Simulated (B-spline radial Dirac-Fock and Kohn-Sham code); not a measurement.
Neutral oganesson, M4 (3d3/2) edge at 7737.1 eV (a computed orbital energy). Method: the first Born approximation on oscillator strengths in a Dirac–Hartree–Slater potential with a Latter tail, continuum alone (no white lines or fine structure) (computed with a B-spline radial atomic code).

What should this plot look like? Energy-differential cross section of an inner-shell edge in electron energy loss, for the beam voltage and collection angle in the key.

The spectrum shows a delayed maximum about 10 eV above the edge: 9.9 × 10⁻⁴ b/eV just above threshold, 0.029 b/eV at most and 0.012 b/eV 300 eV higher, for 100 kV, 20 mrad. Integrated over the first 100 eV that is 1.50 b.

The result:

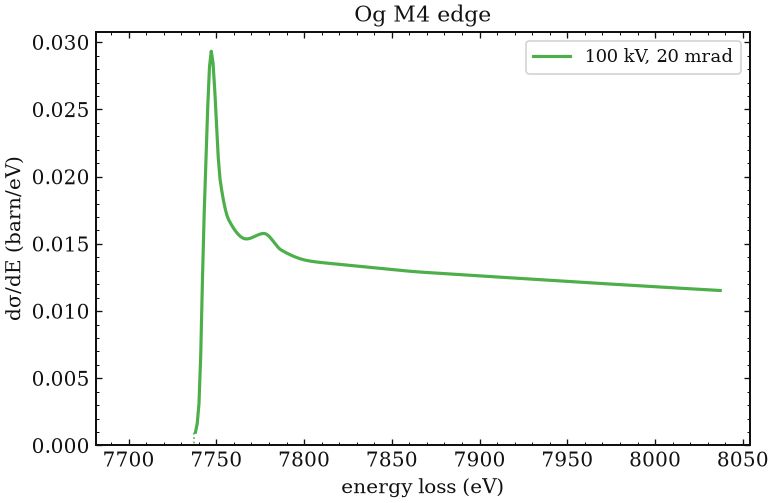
